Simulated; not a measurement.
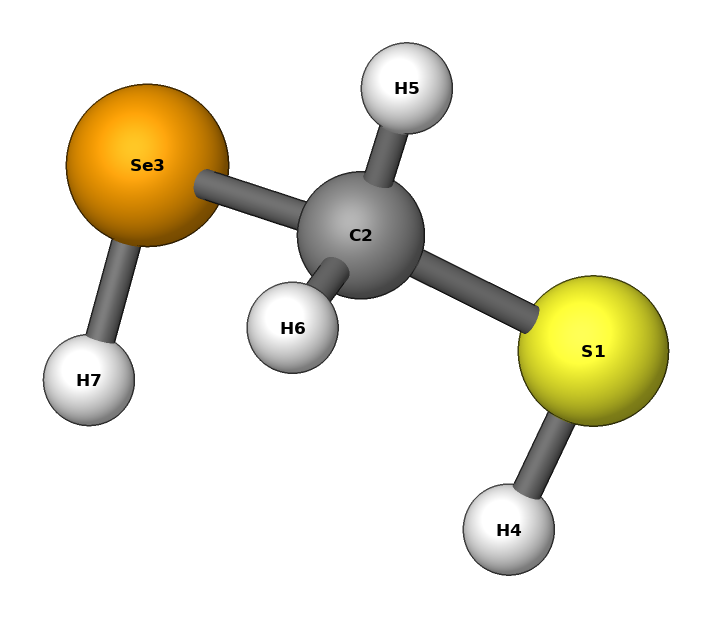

The questions are on Mulliken charges. Computed geometry: PBE0-D4/def2-TZVP optimisation. No frequency run is at hand to confirm it as a minimum. Properties computed with RKS PBE0-D4/def2-TZVP.

**Which atom carries the highest charge (most positive or least negative)?**

H6 (0.17 e).

**And the lowest?**

C2 (−0.27 e).

Give the Mulliken charges atom by atom.

```
atom  value (e)
  S1      −0.18
  C2      −0.27
 Se3      −0.13
  H4       0.15
  H5       0.15
  H6       0.17
  H7       0.11
```

Mulliken values depend strongly on the basis set and can even reverse the polarity of a bond.

Run time: a run of the PBE0-D4/def2-TZVP calculation behind this (7 atoms in its input) took 32 s (wall time) on 2 threads of Intel Xeon Platinum 8259CL. The host was shared with other jobs. The program was a development build.
